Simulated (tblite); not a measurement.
**CH₁₁NSi₃: geometry relaxation (part 1 of 2)**

The run: geometry relaxation of CH₁₁NSi₃, SMILES [SiH3]NC[SiH2][SiH3]. Method and program: GFN2-xTB geometry optimisation, gas phase (tblite 0.8.0).

It belongs to a series of runs on one base structure; here: constitutional isomer.

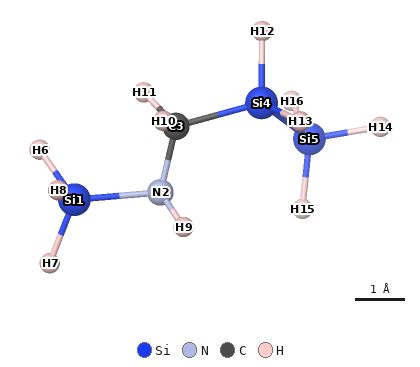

The starting structure (ball-and-stick view, seen at a tilt; atoms are numbered from 1 in the order of the input).

### Input
```
{"job": {"kind": "relax", "xc": "GFN2-xTB", "basis": "xTB"}, "charge": 0, "multiplicity": 1}
Si    -2.774100     0.020300    -0.029300
N     -1.062200     0.092900     0.505900
C     -0.299100     0.399600    -0.664100
Si     1.517200     0.551100    -0.448900
Si     2.432300    -1.075200     0.773000
H     -2.918500    -0.895300    -1.173600
H     -3.669400    -0.431000     1.034900
H     -3.234500     1.367900    -0.466400
H     -0.987900     0.764800     1.286100
H     -0.670700     1.429000    -0.968600
H     -0.550900    -0.288000    -1.501700
H      2.096600     0.451700    -1.807800
H      1.916400     1.867800     0.086600
H      3.832600    -0.646900     1.065200
H      1.786800    -1.265500     2.075300
H      2.577800    -2.334300     0.024400
```

The first line tells a small driver script what to run in tblite; the rest is the geometry in Å.

Launched with:
```bash
OMP_NUM_THREADS=1 python <driver script> task.json out
```

### Output
```
step      E/eV     max force
  0    -430.88804    2.610
  1    -431.08568    1.072
  2    -431.16105    0.776
  3    -431.20824    0.618
  4    -431.25159    0.544
  5    -431.27665    0.408
  6    -431.30286    0.498
  7    -431.32421    0.429
  8    -431.34383    0.318
  9    -431.35947    0.372
 10    -431.37190    0.326
 11    -431.38253    0.232
 12    -431.39138    0.218
 13    -431.39855    0.199
 14    -431.40545    0.207
 15    -431.41235    0.247
 16    -431.41894    0.242
 17    -431.42490    0.197
 18    -431.42993    0.174
 19    -431.43427    0.194
 20    -431.43873    0.212
 21    -431.44373    0.180
 22    -431.44923    0.225
 23    -431.45495    0.201
 24    -431.46006    0.188
 25    -431.46391    0.136
 26    -431.46664    0.130
 27    -431.46886    0.102
 28    -431.47116    0.132
 29    -431.47345    0.124
 30    -431.47558    0.124
 31    -431.47794    0.163
 32    -431.48060    0.199
 33    -431.48299    0.175
 34    -431.48472    0.107
 35    -431.48590    0.077
 36    -431.48694    0.107
 37    -431.48836    0.142
 38    -431.49016    0.147
 39    -431.49209    0.133
 40    -431.49387    0.128
 41    -431.49530    0.122
 42    -431.49634    0.105
 43    -431.49727    0.084
 44    -431.49827    0.089
 45    -431.49958    0.122
 46    -431.50155    0.153
 47    -431.50422    0.159
 48    -431.50688    0.116
 49    -431.50874    0.106
 50    -431.50986    0.094
 51    -431.51079    0.075
 52    -431.51191    0.073
 53    -431.51342    0.076
 54    -431.51482    0.074
 55    -431.51580    0.066
 56    -431.51652    0.074
 57    -431.51727    0.071
 58    -431.51828    0.088
 59    -431.51943    0.102
 60    -431.52038    0.090
 61    -431.52103    0.065
 62    -431.52155    0.054
 63    -431.52217    0.066
 64    -431.52295    0.080
 65    -431.52368    0.065
 66    -431.52414    0.041
 67    -431.52440    0.046
 68    -431.52465    0.043
 69    -431.52507    0.063
 70    -431.52578    0.062
 71    -431.52657    0.058
 72    -431.52707    0.055
 73    -431.52735    0.047
 74    -431.52760    0.048
 75    -431.52797    0.054
 76    -431.52854    0.071
 77    -431.52917    0.062
 78    -431.52967    0.052
 79    -431.53016    0.047
 80    -431.53082    0.062
 81    -431.53189    0.086
 82    -431.53336    0.116
 83    -431.53508    0.101
 84    -431.53663    0.107
 85    -431.53821    0.120
 86    -431.53906    0.105
 87    -431.53998    0.051
 88    -431.54081    0.088
 89    -431.54140    0.069
 90    -431.54202    0.062
 91    -431.54249    0.041
 92    -431.54301    0.073
 93    -431.54343    0.068
 94    -431.54426    0.037
 95    -431.54446    0.041
 96    -431.54467    0.034
 97    -431.54482    0.029
 98    -431.54509    0.043
 99    -431.54540    0.046
100    -431.54568    0.051
101    -431.54583    0.022
102    -431.54590    0.019
103    -431.54594    0.015
104    -431.54600    0.025
105    -431.54609    0.034
106    -431.54621    0.031
107    -431.54631    0.018
108    -431.54635    0.012
109    -431.54637    0.009
```

### Trajectory as extended XYZ (Å, eV, eV/Å), 14 of the 110 frames kept, from step=0 to step=109
```
16
Properties=species:S:1:pos:R:3:forces:R:3 step=0 energy=-430.88804
Si   -2.7741    0.0203   -0.0293    0.2360   0.0280   0.4210
N    -1.0622    0.0929    0.5059   -2.4380  -0.7080   0.6040
C    -0.2991    0.3996   -0.6641   -1.1100   1.8020  -1.0340
Si    1.5172    0.5511   -0.4489    1.4240   0.5590  -0.5100
Si    2.4323   -1.0752    0.7730    0.9170  -0.6400   0.6920
H    -2.9185   -0.8953   -1.1736    0.2200   0.0990   0.1800
H    -3.6694   -0.4310    1.0349    0.2620   0.0400   0.1190
H    -3.2345    1.3679   -0.4664    0.1190  -0.2530   0.0430
H    -0.9879    0.7648    1.2861    0.4620  -0.4780  -0.7320
H    -0.6707    1.4290   -0.9686    0.5140  -0.6780  -0.5930
H    -0.5509   -0.2880   -1.5017    0.0660   0.3450   0.6950
H     2.0966    0.4517   -1.8078   -0.1080   0.2240   0.0420
H     1.9164    1.8678    0.0866   -0.1870   0.0210  -0.0970
H     3.8326   -0.6469    1.0652   -0.3400  -0.2050   0.0070
H     1.7868   -1.2655    2.0753    0.0500  -0.1860  -0.0550
H     2.5778   -2.3343    0.0244   -0.0870   0.0290   0.2180
16
Properties=species:S:1:pos:R:3:forces:R:3 step=8 energy=-431.34383
Si   -2.8570    0.0265   -0.0036    0.1770   0.0670   0.0420
N    -1.1714    0.1216    0.4167   -0.1820   0.0520   0.1520
C    -0.3217    0.5068   -0.6983   -0.2190  -0.0560  -0.1410
Si    1.5605    0.5622   -0.4558    0.1510   0.1380  -0.1080
Si    2.4905   -1.1055    0.8167    0.1400  -0.0570   0.0810
H    -2.8752   -0.9028   -1.1427   -0.0920   0.0220   0.1420
H    -3.6454   -0.4452    1.1446    0.2460   0.1260  -0.1520
H    -3.2766    1.3635   -0.4790   -0.2090  -0.1530   0.0540
H    -0.9472    0.6404    1.2545    0.0300  -0.0600   0.0350
H    -0.6516    1.4659   -1.1245    0.0770   0.0200  -0.0380
H    -0.5346   -0.2438   -1.4560    0.0670  -0.0400  -0.3080
H     2.0878    0.5314   -1.8431   -0.0610   0.0730   0.1770
H     1.8866    1.9070    0.0585   -0.0190  -0.0250   0.0010
H     3.8814   -0.6975    1.1217   -0.2120  -0.1560   0.0250
H     1.7995   -1.3393    2.0948    0.1030  -0.0330  -0.1050
H     2.5667   -2.3824    0.0865    0.0030   0.0830   0.1420
16
Properties=species:S:1:pos:R:3:forces:R:3 step=17 energy=-431.42490
Si   -2.8580    0.0601   -0.0059   -0.0820  -0.0620   0.0520
N    -1.1747    0.1609    0.3478   -0.0380   0.0020   0.0110
C    -0.3130    0.5168   -0.7618   -0.0590  -0.0090  -0.0950
Si    1.5619    0.5868   -0.4478    0.1350  -0.0180  -0.0390
Si    2.4886   -1.1046    0.8246    0.0830  -0.1040   0.0970
H    -2.9326   -0.9316   -1.0811   -0.0350   0.0180  -0.0070
H    -3.5209   -0.3966    1.2077    0.0480   0.0160   0.0900
H    -3.4755    1.3184   -0.4716    0.0460  -0.0650   0.0170
H    -0.8760    0.5653    1.2216   -0.0300   0.0490   0.0190
H    -0.6145    1.4754   -1.1991    0.0100   0.1960  -0.0140
H    -0.5187   -0.2130   -1.5442    0.0600  -0.1470  -0.1170
H     2.0945    0.6122   -1.8218    0.0790   0.0020   0.0240
H     1.8583    1.9317    0.0818   -0.0270  -0.0320   0.0790
H     3.8797   -0.7828    1.1864   -0.0850   0.0350  -0.0470
H     1.8256   -1.3836    2.1035   -0.0640   0.0660  -0.0160
H     2.5676   -2.4065    0.1509   -0.0400   0.0530  -0.0550
16
Properties=species:S:1:pos:R:3:forces:R:3 step=25 energy=-431.46391
Si   -2.8679    0.0385    0.0253   -0.0030  -0.0220  -0.0070
N    -1.1701    0.1832    0.2655    0.0240  -0.0760   0.0420
C    -0.2937    0.5248   -0.8379   -0.0080   0.0270  -0.0090
Si    1.5747    0.5753   -0.4487    0.1180   0.0580  -0.0350
Si    2.4672   -1.1226    0.8422    0.0310  -0.0080   0.0020
H    -3.0217   -0.9514   -1.0379    0.0090  -0.1180   0.0120
H    -3.3927   -0.3528    1.3295    0.0300  -0.0370   0.0030
H    -3.5807    1.2372   -0.4419    0.0310   0.1050   0.0280
H    -0.8550    0.5701    1.1416    0.0090   0.0600   0.0160
H    -0.5656    1.5067   -1.2469   -0.0160   0.0370  -0.1220
H    -0.4777   -0.2001   -1.6348   -0.0580   0.0100  -0.0060
H     2.1944    0.6613   -1.7888   -0.0110   0.0060   0.1180
H     1.8175    1.8937    0.1747   -0.0170  -0.0450   0.0040
H     3.8581   -0.7973    1.2039   -0.1040  -0.0120  -0.0240
H     1.7712   -1.3530    2.1158    0.0020  -0.0110  -0.0760
H     2.5344   -2.4046    0.1293   -0.0380   0.0260   0.0550
16
Properties=species:S:1:pos:R:3:forces:R:3 step=34 energy=-431.48472
Si   -2.8502    0.0166    0.0353   -0.0050  -0.0250   0.0540
N    -1.1477    0.1938    0.2231    0.0070   0.0200   0.0240
C    -0.2893    0.5410   -0.8942    0.0430  -0.0060   0.0100
Si    1.5703    0.5905   -0.4501    0.1040   0.0190  -0.0170
Si    2.4312   -1.1279    0.8313   -0.0200  -0.0180   0.0150
H    -3.0515   -1.0311   -0.9676    0.0290   0.0360   0.0060
H    -3.2989   -0.3672    1.3710   -0.0130  -0.0170   0.0070
H    -3.5639    1.2343   -0.3889    0.0100  -0.0300  -0.0360
H    -0.8457    0.6247    1.0845    0.0460   0.0350  -0.0130
H    -0.5604    1.5187   -1.3196   -0.0410  -0.0020  -0.0090
H    -0.4842   -0.1917   -1.6807    0.0330  -0.0030  -0.0160
H     2.2773    0.7058   -1.7396   -0.0530   0.0420   0.0390
H     1.7890    1.8778    0.2455   -0.0500  -0.0320  -0.0480
H     3.8169   -0.8028    1.2064   -0.0750  -0.0340  -0.0210
H     1.7163   -1.3517    2.0915   -0.0100  -0.0050  -0.0040
H     2.4833   -2.4220    0.1432   -0.0060   0.0210   0.0080
16
Properties=species:S:1:pos:R:3:forces:R:3 step=42 energy=-431.49634
Si   -2.8130    0.0008    0.0673   -0.0070  -0.0310   0.0280
N    -1.1087    0.2118    0.2162   -0.0250  -0.0070   0.0240
C    -0.2760    0.5484   -0.9258   -0.0020  -0.0220   0.0150
Si    1.5737    0.6034   -0.4561    0.0540   0.0790  -0.0430
Si    2.3724   -1.1435    0.8262    0.0260   0.0030   0.0020
H    -3.0293   -1.0597   -0.9173    0.0610   0.0080  -0.0210
H    -3.2574   -0.3973    1.4027    0.0410   0.0490  -0.0190
H    -3.5353    1.2045   -0.3803   -0.0150  -0.0220   0.0080
H    -0.7978    0.6989    1.0447   -0.0210  -0.0100   0.0170
H    -0.5751    1.5127   -1.3609    0.0330   0.0020  -0.0250
H    -0.4574   -0.1988   -1.7007   -0.0400  -0.0320   0.0110
H     2.3056    0.7776   -1.7228   -0.0220  -0.0020   0.0210
H     1.7381    1.8832    0.2638    0.0030  -0.0090   0.0040
H     3.7577   -0.8317    1.2010   -0.0010  -0.0090   0.0190
H     1.6565   -1.3614    2.0861   -0.0340   0.0040  -0.0150
H     2.4385   -2.4398    0.1470   -0.0510   0.0000  -0.0270
16
Properties=species:S:1:pos:R:3:forces:R:3 step=50 energy=-431.50986
Si   -2.7562   -0.0278    0.0993   -0.0030  -0.0050   0.0120
N    -1.0605    0.2437    0.2165   -0.0450   0.0110   0.0270
C    -0.2506    0.5373   -0.9530   -0.0430   0.0210   0.0240
Si    1.5913    0.6430   -0.4669   -0.0250   0.0250  -0.0490
Si    2.3021   -1.1475    0.8064    0.0340  -0.0100   0.0190
H    -2.9197   -1.0981   -0.8831    0.0120  -0.0420   0.0220
H    -3.1585   -0.3807    1.4590    0.0160  -0.0220  -0.0220
H    -3.5411    1.1284   -0.3588   -0.0370   0.0360  -0.0210
H    -0.7584    0.7776    1.0187    0.0160   0.0110  -0.0060
H    -0.5556    1.4822   -1.4245   -0.0240   0.0170  -0.0090
H    -0.4572   -0.2419   -1.6902    0.0900  -0.0060   0.0260
H     2.3340    0.8817   -1.7163    0.0040  -0.0200   0.0450
H     1.6829    1.9064    0.2976    0.0360  -0.0350  -0.0260
H     3.6860   -0.8931    1.2271    0.0050  -0.0340   0.0050
H     1.5421   -1.3608    2.0414   -0.0290   0.0310  -0.0060
H     2.3118   -2.4414    0.1177   -0.0070   0.0220  -0.0420
```

Time and hardware: the GFN2-xTB geometry optimisation behind this (16 atoms in its input) needed 1.3 s (wall time) on one thread of Arm Neoverse N1, with a peak memory of 0.18 GiB. The host was shared with other jobs, which can slow a run.
